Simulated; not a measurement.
# C₃H₈Cl₂GaN: what the fields show

Input file:

```
crystal:
  periodic: [false, false, false]
  atoms:
    - {symbol: C, position_ang: [-1.539491, -0.708695, -0.337619]}
    - {symbol: C, position_ang: [-0.284887, -0.144398, 0.312752]}
    - {symbol: C, position_ang: [0.388668, -1.175184, 1.206743]}
    - {symbol: N, position_ang: [0.639605, 0.361488, -0.688604]}
    - {symbol: Ga, position_ang: [1.203079, 2.050251, -0.884476]}
    - {symbol: Cl, position_ang: [0.508062, 3.564818, 0.438270]}
    - {symbol: Cl, position_ang: [2.566105, 2.578415, -2.428067]}
    - {symbol: H, position_ang: [-2.033231, 0.048613, -0.949180]}
    - {symbol: H, position_ang: [-1.287529, -1.555534, -0.983908]}
    - {symbol: H, position_ang: [-2.247649, -1.062816, 0.415526]}
    - {symbol: H, position_ang: [-0.576841, 0.708830, 0.934990]}
    - {symbol: H, position_ang: [1.267523, -0.749945, 1.694661]}
    - {symbol: H, position_ang: [-0.296881, -1.534766, 1.978004]}
    - {symbol: H, position_ang: [0.712164, -2.039391, 0.617837]}
    - {symbol: H, position_ang: [0.981295, -0.341665, -1.326940]}
basis:
  gaussian: {orbitals: def2-TZVPP}
hamiltonian: {xc: pbe0, dispersion: d4}
output: {orbitals: {seedname: orbitals}}
```

Launched as:

```sh
dft run in.yaml --threads 2 --pin off --events-out ev --progress --plain --max-ram 32768MiB --backend cuda --devices 0, --max-vram 18GiB
```

Geometry: PBE0-D4/def2-TZVP.

Theory: RKS PBE0-D4/def2-TZVPP.

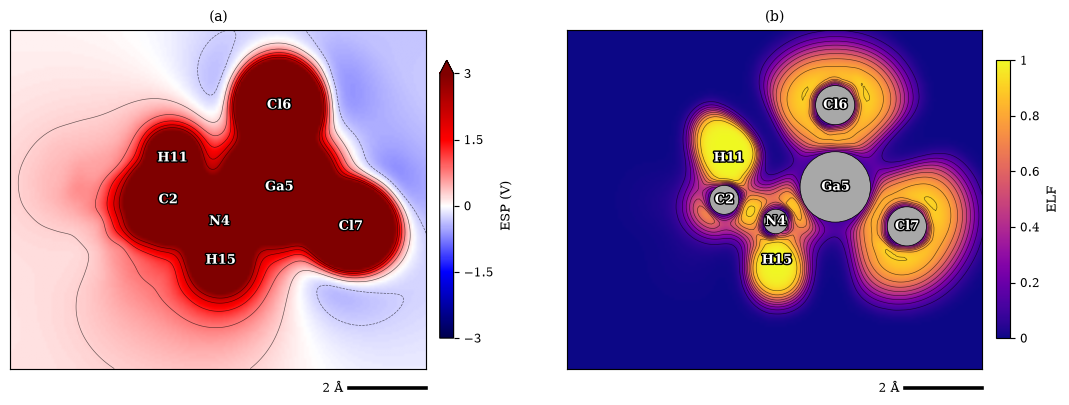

Figure 1. (a) electrostatic potential; (b) electron localisation function on the plane of atoms C2, N4 and H15. Grey discs cover the atomic cores in the ELF map.

Question: Read the bonding off the picture.

Answer: The plane passes through C, N, Ga, Cl and H nuclei. C–N (1.45 Å): the ELF peaks at about 0.90 between the atoms, as expected for a covalent bond. Ga–N (1.79 Å): the ELF peaks at about 0.85 in the valence shell of N, 0.6 Å from its nucleus, and is about 0.35 at the midpoint. Ga–Cl (2.13 Å): the ELF peaks at about 0.80 in the valence shell of Cl, 0.8 Å from its nucleus, and is about 0.60 at the midpoint. N–H (1.01 Å): the ELF climbs to about 1 towards the hydrogen, as it does in any bond to H (an ordinary covalent bond to hydrogen). C–H (1.10 Å): the ELF climbs to about 1 towards the hydrogen; an ordinary covalent bond to hydrogen. The ELF also peaks beside Cl7 and Cl6, away from the bonds: lone-pair regions. In this plane, outside the dense part of the molecule, the potential is most negative (−0.6 V) near Cl7.

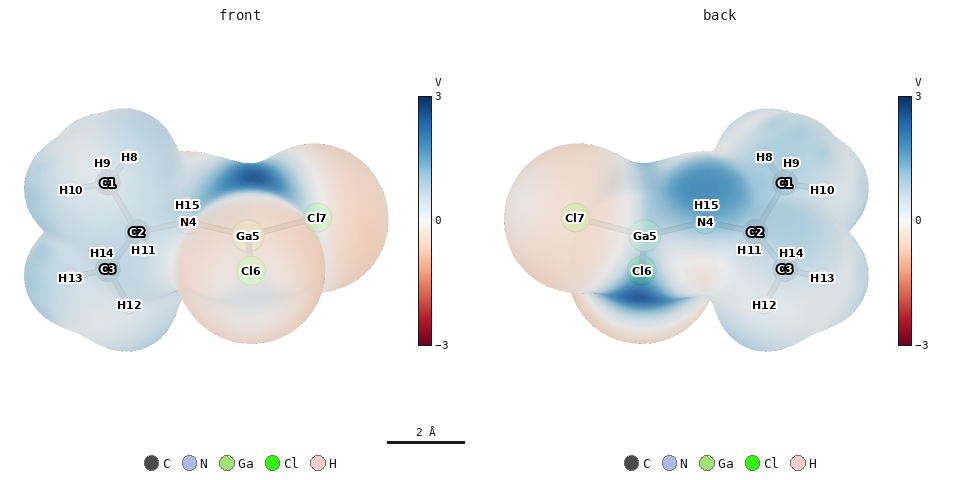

Figure 2. The electrostatic potential painted on the density surface at 0.002 e/bohr³, seen from the front and from behind; red is negative and blue positive.

Question: Where is the surface potential most negative and most positive?

Answer: The most negative region (about −0.6 V) lies over Cl6 and Cl7, the most positive (about +2.5 V) over Ga5.

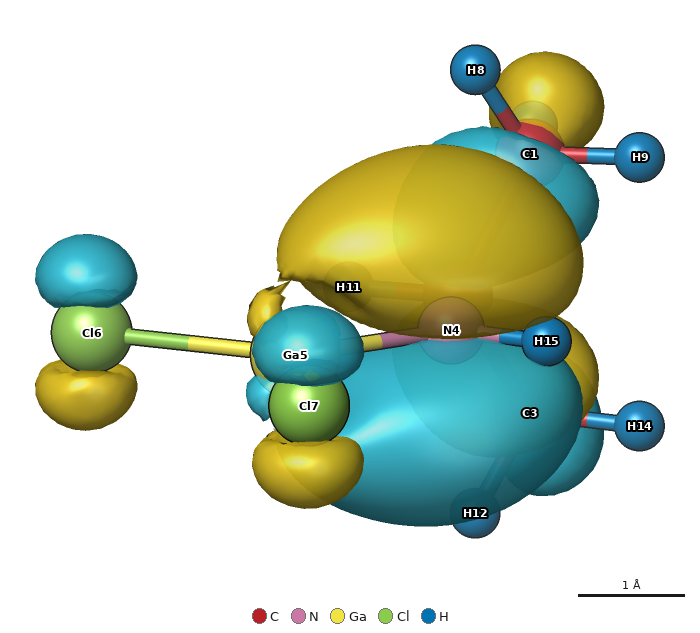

Figure 3. The HOMO at ±0.08 Å⁻³ᐟ² (yellow and cyan are the two phases), seen at an oblique angle.

Question: What is the character of this orbital?

Answer: By Hirshfeld shares it lies mainly on N4 (about 55 %), Ga5 (about 10 %) and C2 (about 10 %). Its energy is −7.30 eV.

The PBE0-D4/def2-TZVPP single point behind this (15 atoms in its input) took 13 s on one NVIDIA H100 GPU, with 2 threads of AMD EPYC 7R13. The host and GPU were shared, so the time is rough. The program was a development build.
